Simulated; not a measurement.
# PtS2 monolayer (2H) under uniaxial strain along a, the zigzag direction, with the width clamped

Wanted: the shifts of the zone-centre modes of PtS2 monolayer (2H) with strain.

Main program and level: unnamed code; DFT PBE, scalar-relativistic, plane waves, PAW; PAW set soft_1.

### 1. Set-up

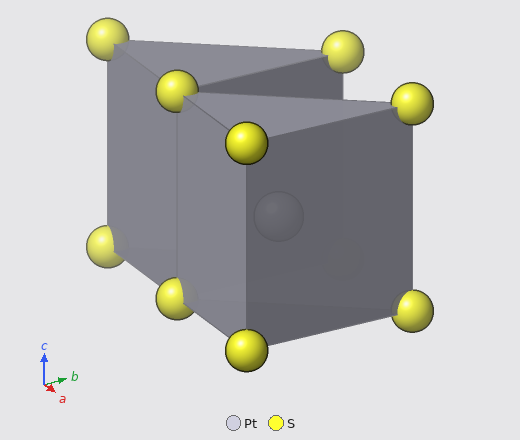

The cell as given, slightly off an axis (platinum light grey, sulfur yellow). 2×1×1 cells are drawn. Some periodic images of atoms are drawn too.

The cell holds 3 atoms: 1 Pt and 2 S. Its edges and angles: a = 3.520 Å, b = 3.520 Å, c = 30.000 Å, α = 90.0°, β = 90.0°, γ = 120.0°. Vacuum lies along c. The height across the vacuum is the one that the program set for its solve, not the one typed.

As a file:

```cif
data_structure
_symmetry_space_group_name_H-M 'P 1'
_symmetry_Int_Tables_number 1
_cell_length_a 3.5200
_cell_length_b 3.5200
_cell_length_c 30.0000
_cell_angle_alpha 90.000
_cell_angle_beta 90.000
_cell_angle_gamma 120.000
_cell_volume 321.91
loop_
_atom_site_label
_atom_site_type_symbol
_atom_site_fract_x
_atom_site_fract_y
_atom_site_fract_z
_atom_site_occupancy
Pt1 Pt 0.33333 0.66667 0.33333 1
S2 S 0.66667 0.33333 0.38500 1
S3 S 0.66667 0.33333 0.28167 1
```

### 2. A rough relaxation first

A rough relaxation comes first, because large forces or stress need no tight tolerances yet. The program lengthens the typed cell of 20.0 Å along the normal to 30.0 Å, as its cut-off of the electrostatics needs, and moves no atom.

Contents of input.yaml:

```yaml
crystal:
  lattice:
    - [3.52, 0.0, 0.0]
    - [-1.76, 3.04841, 0.0]
    - [0.0, 0.0, 20.0]
  atoms:
    - { symbol: Pt, position: [0.333333, 0.666667, 0.5] }
    - { symbol: S, position: [0.666667, 0.333333, 0.5775] }
    - { symbol: S, position: [0.666667, 0.333333, 0.4225] }
  periodic: [true, true, false]
kpoints:
  mp_grid: { grid: [6, 6, 1] }
hamiltonian:
  xc: pbe
  pseudopotentials: { kind: paw, paw: { folder: soft_1 } }
scf:
  occupations: { method: gaussian, width: 0.1 }
output:
  forces: true
  stress: true
  eigenvalues: true
relax:
  adjacent_minimum: "off"
  f_tol: 0.05
  max_steps: 80
  cell: { stress_2d_tol: 0.02 }
```

Run with:

```bash
$ dft run input.yaml --threads 4 --pin off --max-ram 16384MiB --backend cpu --events-out ev --progress --plain --runs-dir out
```

Numbers of over 12 decimals in the logs are rounded to 6 here.

What it wrote:

```text
[...]
F+E_penalty+E_count = -14328.15393031 eV   max|allowed force component| = 1.195e-3 eV/Å   (the final SCF, on the basis selected at the relaxed cell)
  cell:  # Å, volume = 311.5976 Å³
    - [3.463148, 0.0, 0.0]
    - [-1.731574, 2.999174, 0.0]
    - [0.0, 0.0, 30.0]
  atoms:
    - { symbol: Pt, position: [0.333333, 0.666667, 0.333333] }
    - { symbol: S, position: [0.666667, 0.333333, 0.380305] }
    - { symbol: S, position: [0.666667, 0.333333, 0.286362] }
[key lines of the parts left out:]
SCF converged after 7 iterations
Free energy (F): -14328.153930 eV
Fermi energy:    -5.311540 eV
P = ½ c Tr σ = 0.0099 N/m
```

It took 9.1 s on 4 threads of Arm Neoverse V1, shared host; peak memory 0.54 GiB; 33 s of CPU time.

The steps of the relaxation:

```csv
step,energy less that of the first step (eV),largest force component (eV/Å),volume (Å³)
1,0.0000,1.6179,321.91
2,-0.2916,0.4677,315.83
3,-0.3109,0.0743,314.85
4,-0.3125,0.0088,312.79
5,-0.3127,0.0009,311.60
6*,-0.3123,0.0012,311.60
```

Relaxation steps marked * repeat the geometry before them on a plane-wave basis chosen anew for their cell, so energy and pressure can jump there.

Forces are held to the 12 operations that the run works with; a distortion that breaks them can't arise in this run.

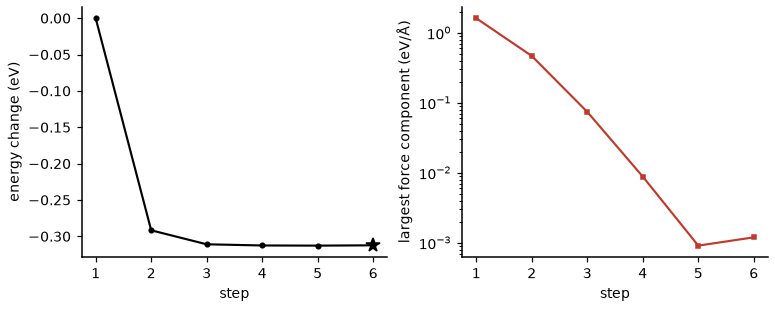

Energy and largest force along the relaxation. Stars mark steps on a basis chosen anew.

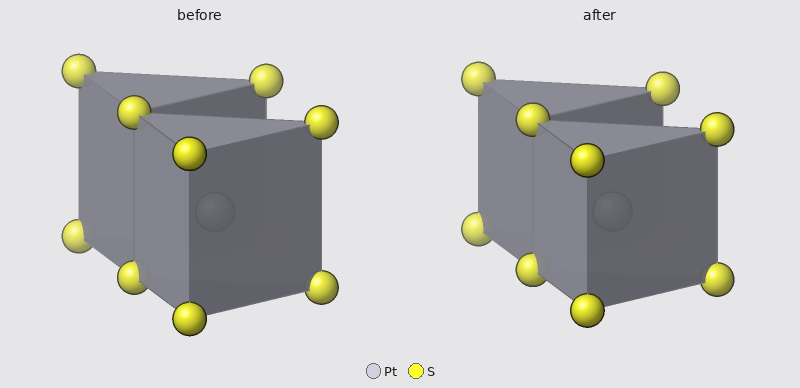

Before and after, at one scale.

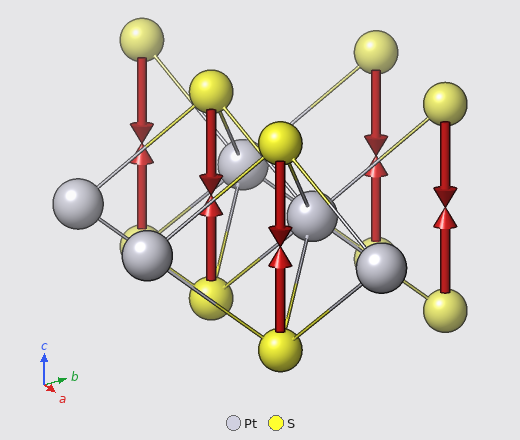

Displacements in the relaxation, exaggerated, measured against the changing cell; the longest in the cell stands for 0.14 Å. 2×1×1 cells are drawn. Some periodic images of atoms are drawn too.

```csv
cell as run,before,after,change
a (Å),3.520,3.463,-1.6 %
b (Å),3.520,3.463,-1.6 %
```

The atoms that moved most (Å, along periodic axes as changes of fractional coordinates times the final cell, across vacuum about the mean position):

```csv
atom,dx,dy,dz,length
S2,0.000,0.000,-0.141,0.141
S3,0.000,0.000,0.141,0.141
```

Final coordinates:

```cif
data_structure
_symmetry_space_group_name_H-M 'P 1'
_symmetry_Int_Tables_number 1
_cell_length_a 3.4631
_cell_length_b 3.4631
_cell_length_c 30.0000
_cell_angle_alpha 90.000
_cell_angle_beta 90.000
_cell_angle_gamma 120.000
_cell_volume 311.60
loop_
_atom_site_label
_atom_site_type_symbol
_atom_site_fract_x
_atom_site_fract_y
_atom_site_fract_z
_atom_site_occupancy
Pt1 Pt 0.33333 0.66667 0.33333 1
S2 S 0.66667 0.33333 0.38030 1
S3 S 0.66667 0.33333 0.28636 1
```

Numbers from this step:

- gap on the k-mesh: 0 eV
- area per atom: 3.462 Å²

The relaxation ends with a largest force component of 0.0012 eV/Å.

### 3. Bringing the structure to rest

Harmonic phonons are second derivatives at a point where the forces vanish, and they are wanted at zero stress, so atoms and cell are relaxed first.

Contents of input.yaml:

```yaml
crystal:
  lattice:
    - [3.4631482744, 0.0, 0.0]
    - [-1.7315741372, 2.9991743827, 0.0]
    - [0.0, 0.0, 30.0]
  atoms:
    - { symbol: Pt, position: [0.3333333333, 0.6666666667, 0.3333333333] }
    - { symbol: S, position: [0.6666666667, 0.3333333333, 0.3803046162] }
    - { symbol: S, position: [0.6666666667, 0.3333333333, 0.2863620505] }
  periodic: [true, true, false]
kpoints:
  mp_grid: { grid: [15, 15, 1] }
hamiltonian:
  xc: pbe
  pseudopotentials: { kind: paw, paw: { folder: soft_1 } }
scf:
  occupations: { method: gaussian, width: 0.1 }
output:
  forces: true
  stress: true
  eigenvalues: true
  write_density: true
  write_potential: true
  elf: true
  volumetric_format: npy
relax:
  adjacent_minimum: "off"
  f_tol: 0.005
  max_steps: 80
  cell: { stress_2d_tol: 0.02 }
```

What it wrote:

```text
[...]
Crystal: 3 atoms, lattice volume = 311.598 Å³
Basis set: ecut = 420 eV, 6071 PW (Γ), exchange–correlation on 48×48×432 points (8 copies of the dense FFT grid, shifted against one another)
Bands: 19, of which v1, the nominal top of the filled ones, is band 15 counted from 1 (14 counted from 0)
Symmetry: 12 space group operations
[...]
k-points: 27 of 225 (time reversal used)
[...]
SCF iter   1: F=—  HF=-14329.177469 eV  |F-HF|=—  |Δ(HF+E_count)|=         —  Δρ=3.85e-2  dr2=6.23e0  ethr=3.10e-3  ⟨swp⟩=16.3  Hψ=5052  notcnv=0
[...]
SCF iter   8: F=-14328.151580 eV  HF=-14328.151580 eV  |F-HF|=1.84e-8  |Δ(HF+E_count)|=   7.77e-7  Δρ=2.12e-6  dr2=2.25e-8  ethr=3.33e-10  ⟨swp⟩=24.7  Hψ=6595  notcnv=0
SCF 1 converged in 8 iterations: F = -14328.151580 eV  dr2 = 2.25e-8
[...]
relax step   1: F+E_penalty+E_count = -14328.15158010 eV  Δ(F+E_penalty+E_count) = +0.000e0 eV  max|allowed force component| = 6.559e-2 eV/Å  Δτ_max = 0.0000 Å  P = +0.196 N/m  Ω = 311.598 Å³  fix = [c, alpha, beta]  reactions: c +0.000 N/m  (8 SCF iters, dr2 threshold 1.00e-7 eV, accepted)
Crystal: 3 atoms, lattice volume = 313.546 Å³
Basis set: ecut = 420 eV, 6095 PW (Γ), exchange–correlation on 48×48×432 points (8 copies of the dense FFT grid, shifted against one another)
[...]
SCF iter   5: F=-14328.153089 eV  HF=-14328.153089 eV  |F-HF|=1.79e-7  |Δ(HF+E_count)|=   2.95e-6  Δρ=4.16e-6  dr2=3.61e-8  ethr=8.96e-10  ⟨swp⟩=23.8  Hψ=6740  notcnv=0
SCF 2 converged in 5 iterations: F = -14328.153089 eV  dr2 = 3.61e-8
relax step   2: F+E_penalty+E_count = -14328.15308884 eV  Δ(F+E_penalty+E_count) = -1.509e-3 eV  max|allowed force component| = 1.536e-2 eV/Å  Δτ_max = 0.0111 Å  P = +0.145 N/m  Ω = 313.546 Å³  energy of the carried Pulay correction = -7.857e-5 eV  fix = [c, alpha, beta]  reactions: c +0.000 N/m  (5 SCF iters, dr2 threshold 2.69e-7 eV, accepted)
Crystal: 3 atoms, lattice volume = 315.246 Å³
Basis set: ecut = 420 eV, 6167 PW (Γ), exchange–correlation on 48×48×432 points (8 copies of the dense FFT grid, shifted against one another)
[...]
SCF iter   6: F=-14328.153412 eV  HF=-14328.153412 eV  |F-HF|=1.26e-8  |Δ(HF+E_count)|=   1.60e-7  Δρ=3.33e-7  dr2=2.78e-10  ethr=5.35e-11  ⟨swp⟩=11.9  Hψ=4649  notcnv=0
SCF 3 converged in 6 iterations: F = -14328.153412 eV  dr2 = 2.78e-10
relax step   3: F+E_penalty+E_count = -14328.15341173 eV  Δ(F+E_penalty+E_count) = -3.229e-4 eV  max|allowed force component| = 3.363e-3 eV/Å  Δτ_max = 0.0075 Å  P = +0.026 N/m  Ω = 315.246 Å³  energy of the carried Pulay correction = -1.467e-4 eV  fix = [c, alpha, beta]  reactions: c +0.000 N/m  (6 SCF iters, dr2 threshold 3.21e-8 eV, accepted)
[...]
relax step   4: F+E_penalty+E_count = -14328.15340949 eV  Δ(F+E_penalty+E_count) = +2.241e-6 eV  max|allowed force component| = 6.870e-4 eV/Å  Δτ_max = 0.0002 Å  P = +0.003 N/m  Ω = 315.384 Å³  energy of the carried Pulay correction = -1.523e-4 eV  fix = [c, alpha, beta]  reactions: c +0.000 N/m  (5 SCF iters, dr2 threshold 1.05e-9 eV, accepted)
[...]
SCF iter   6: F=-14328.153563 eV  HF=-14328.153563 eV  |F-HF|=1.56e-10  |Δ(HF+E_count)|=  8.33e-10  Δρ=1.99e-8  dr2=1.82e-12  ethr=1.00e-12  ⟨swp⟩=15.4  Hψ=4544  notcnv=0
SCF 5 converged in 6 iterations: F = -14328.153563 eV  dr2 = 1.82e-12
relax step   5: F+E_penalty+E_count = -14328.15356292 eV  Δ(F+E_penalty+E_count) = -1.534e-4 eV  max|allowed force component| = 5.624e-4 eV/Å  Δτ_max = 0.0000 Å  P = +0.003 N/m  Ω = 315.384 Å³  fix = [c, alpha, beta]  reactions: c +0.000 N/m  stress off target by 2.94e-3 N/m on what of the cell is left free  SCF on the basis re-selected at this cell (its energy is not comparable with the rows above)  (6 SCF iters)
basis re-selected at this cell: Δ(F+E_penalty+E_count) = -1.534e-4 eV, ΔP = -0.000 N/m vs the last step (what re-selecting the basis moved, of the pressure what is left beyond the Pulay correction that the steps carried, after the strain that the cell walked since its last selection, with what the two solves' SCF thresholds leave and, on support functions, any second-order correction that the steps lacked; it is no m [...]
SCF converged after 6 iterations
Free energy (F): -14328.153563 eV
[...]
Internal energy: -14328.140979 eV  (E = F + TS)
E sigma→0 (E₀):  -14328.147271 eV
Entropy (-TS):   -0.012584 eV (-4.195 meV/atom)
Fermi energy:    -5.207573 eV
[...]
--- Forces (eV/Å), atoms counted from 1 ---
  atom   1  Pt    -0.00000000     0.00000000     0.00000000
  atom   2  S     -0.00000000    -0.00000000     0.00056235
  atom   3  S     -0.00000000    -0.00000000    -0.00056235
  max |Σ_I F_I| component: 1.16e-16 eV/Å
--- 2D stress c σ (N/m, compression-positive) ---
        0.002944      -0.000000       0.000000
       -0.000000       0.002944       0.000000
        0.000000       0.000000       0.000000
  P = ½ c Tr σ = 0.0029 N/m
--- Band table (eV; the first three rows and the last of 27) ---
  k-point 0: bands = [... 11 lower, -7.5564, -6.7939, -4.8948, -4.8948, -4.5087, -4.5087, -2.1680, -0.4504]
  k-point 1: bands = [... 11 lower, -7.6187, -6.7438, -5.0260, -4.8364, -4.6851, -4.6039, -1.9063, -0.3818]
  k-point 2: bands = [... 11 lower, -7.8063, -6.6699, -5.2750, -5.0611, -4.8656, -4.6787, -1.3053, -0.1843]
  k-point 26: bands = [... 11 lower, -8.6796, -8.5146, -8.2484, -5.7980, -4.4616, -4.0507, -0.1742, 0.1697]
--- Relaxed structure (4 steps of the walk, 4 accepted, 1 SCFs on fresh bases) ---
[...]
cell:  # Å, volume = 315.3843 Å³
    - [3.484128, 0, 0.0]
    - [-1.742064, 3.017343, 0.0]
    - [0.0, 0.0, 30.0]
  atoms:
    - { symbol: Pt, position: [0.333333, 0.666667, 0.333333] }
    - { symbol: S, position: [0.666667, 0.333333, 0.379677] }
    - { symbol: S, position: [0.666667, 0.333333, 0.286989] }
```

It took 28 s on 4 threads; peak memory 0.63 GiB; 1.8 min of CPU time.

The steps of the relaxation:

```csv
step,energy less that of the first step (eV),largest force component (eV/Å),volume (Å³)
1,0.0000,0.0656,311.60
2,-0.0015,0.0154,313.55
3,-0.0018,0.0034,315.25
4,-0.0018,0.0007,315.38
5*,-0.0020,0.0006,315.38
```

Relaxation steps marked * repeat the geometry before them on a plane-wave basis chosen anew for their cell, so energy and pressure can jump there.

The run keeps the 12 symmetry operations that it works with, so distortions that break them were not tested.

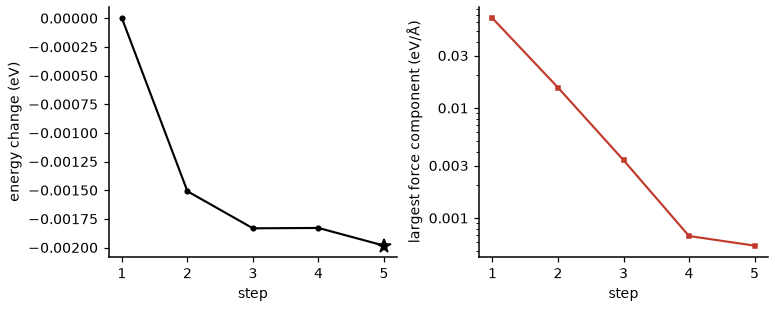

Energy and largest force along the relaxation. Stars mark steps on a basis chosen anew.

```csv
cell as run,before,after,change
a (Å),3.463,3.484,+0.6 %
b (Å),3.463,3.484,+0.6 %
```

The atoms that moved most (Å, along periodic axes as changes of fractional coordinates times the final cell, across vacuum about the mean position):

```csv
atom,dx,dy,dz,length
S2,0.000,0.000,-0.019,0.019
S3,0.000,0.000,0.019,0.019
```

The relaxed structure:

```
Pt S
1.0
     3.48413    0.00000    0.00000
    -1.74206    3.01734    0.00000
     0.00000    0.00000   30.00000
Pt S
1 2
Direct
  0.33333 0.66667 0.33333
  0.66667 0.33333 0.37968
  0.66667 0.33333 0.28699
```

This step gave:

```yaml
area_per_atom: 3.504 Å²
```

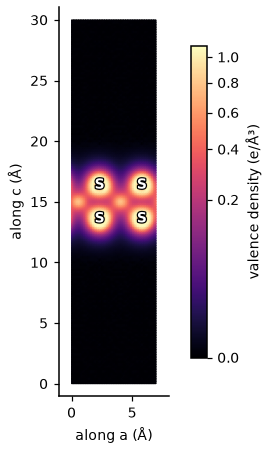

Valence density in the ac plane at fractional y = 0.333, with atoms of S within 0.2 Å of it. It is the smooth field of the valence electrons, not physical close to the nuclei. The colour scale is stretched toward low values.

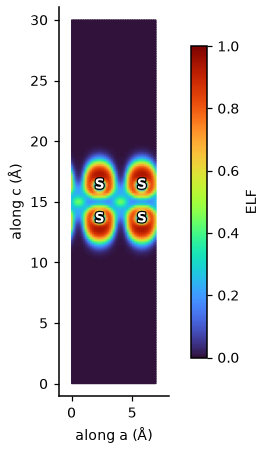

ELF in the ac plane at fractional y = 0.333, with atoms of S within 0.2 Å of it. It is the smooth field of the valence electrons, not physical close to the nuclei.

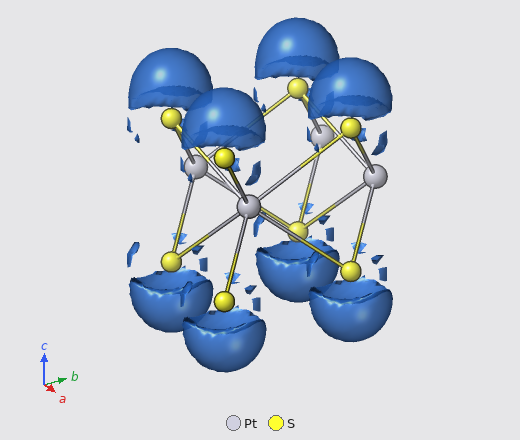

Surface of ELF = 0.85. 2×2×1 cells are drawn.

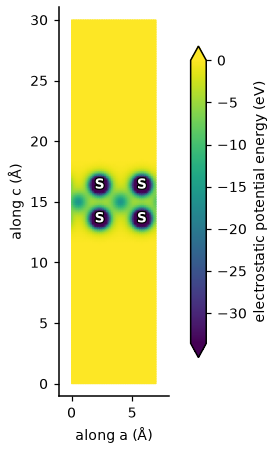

Electrostatic potential energy in the ac plane at fractional y = 0.333, with atoms of S within 0.2 Å of it. With pseudopotentials it is smooth inside the atoms' cores, unlike the true potential.

The cell grew by 0.6 % in its periodic edges. From the first step to the last the energy fell by 0.002 eV, across changes of basis, and the largest move was 0.019 Å (S2 and 1 other atom alike).

### 4. Tight relaxation

Phonons need small forces and stress, so the relaxation is finished with tight tolerances on 15×15×1 k points.

input.yaml, the sections that differ from step 3:

```yaml
crystal:
  lattice:
    - [3.4841280649, 0.0, 0.0]
    - [-1.7420640325, 3.0173434143, 0.0]
    - [0.0, 0.0, 30.0]
  atoms:
    - { symbol: Pt, position: [0.3333333333, 0.6666666667, 0.3333333333] }
    - { symbol: S, position: [0.6666666667, 0.3333333333, 0.3796772318] }
    - { symbol: S, position: [0.6666666667, 0.3333333333, 0.2869894349] }
  periodic: [true, true, false]
scf:
  occupations: { method: methfessel_paxton, width: 0.2 }
relax:
  adjacent_minimum: "off"
  f_tol: 0.001
  max_steps: 60
  cell: { stress_2d_tol: 0.002 }
# kpoints, hamiltonian, output: as in step 3
```

What it wrote:

```text
[...]
Crystal: 3 atoms, lattice volume = 315.384 Å³
Basis set: ecut = 420 eV, 6167 PW (Γ), exchange–correlation on 48×48×432 points (8 copies of the dense FFT grid, shifted against one another)
Bands: 19, of which v1, the nominal top of the filled ones, is band 15 counted from 1 (14 counted from 0)
Symmetry: 12 space group operations
[...]
--- Relaxed structure (4 steps of the walk, 4 accepted, 1 SCFs on fresh bases) ---
[...]
cell:  # Å, volume = 315.5855 Å³
    - [3.485239, 2.8876720881560085e-11, 0.0]
    - [-1.742619, 3.018305, 0.0]
    - [0.0, 0.0, 30.0]
  atoms:
    - { symbol: Pt, position: [0.333333, 0.666667, 0.333333] }
    - { symbol: S, position: [0.666667, 0.333333, 0.379636] }
    - { symbol: S, position: [0.666667, 0.333333, 0.287031] }
[key lines of the parts left out:]
SCF converged after 7 iterations
Free energy (F): -14328.148131 eV
Fermi energy:    -5.193975 eV
P = ½ c Tr σ = 0.0005 N/m
```

Wall time 27 s (4 threads); peak memory 0.64 GiB; 1.8 min of CPU time.

Little changed from the start: no atom moved by 0.005 Å and no cell edge by 0.1 %.

Numbers from this step:

```yaml
area_per_atom: 3.507 Å²
```

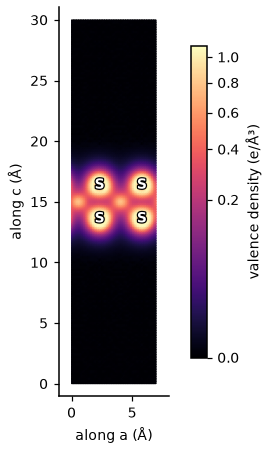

Valence density in the ac plane at fractional y = 0.333, with atoms of S within 0.2 Å of it. It is the smooth field of the valence electrons, not physical close to the nuclei. The colour scale is stretched toward low values.

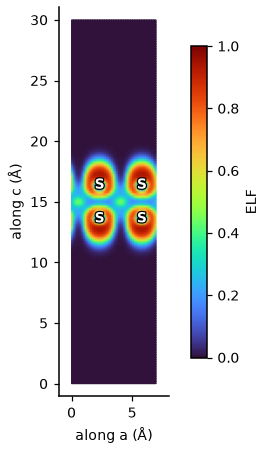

ELF in the ac plane at fractional y = 0.333, with atoms of S within 0.2 Å of it. It is the smooth field of the valence electrons, not physical close to the nuclei.

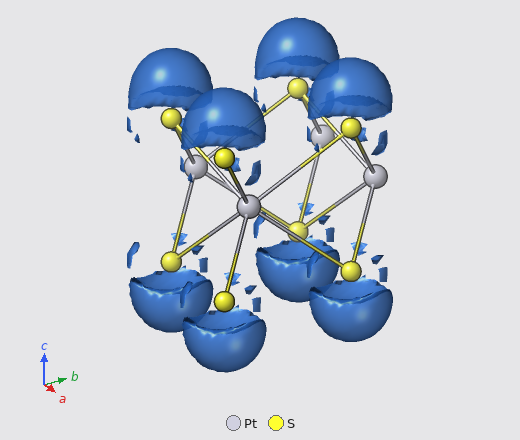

Surface of ELF = 0.85. 2×2×1 cells are drawn.

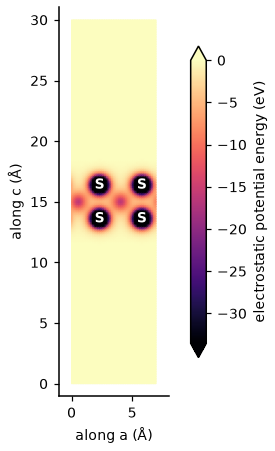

Electrostatic potential energy in the ac plane at fractional y = 0.333, with atoms of S within 0.2 Å of it. With pseudopotentials it is smooth inside the atoms' cores, unlike the true potential.

The largest force component left is 0.098 meV/Å, within the tolerances set.

(Continued in part 2 of 2.)

[Logs are printed without paths, hosts, clocks, repeated set-up lines and the standing remarks that a program may print on its own settings, such as how far it seeks lower states.]

[Hosts, paths, dates, database ids (printed as entryN), source tags and the programs' standing remarks are cut or masked in the printed files.]
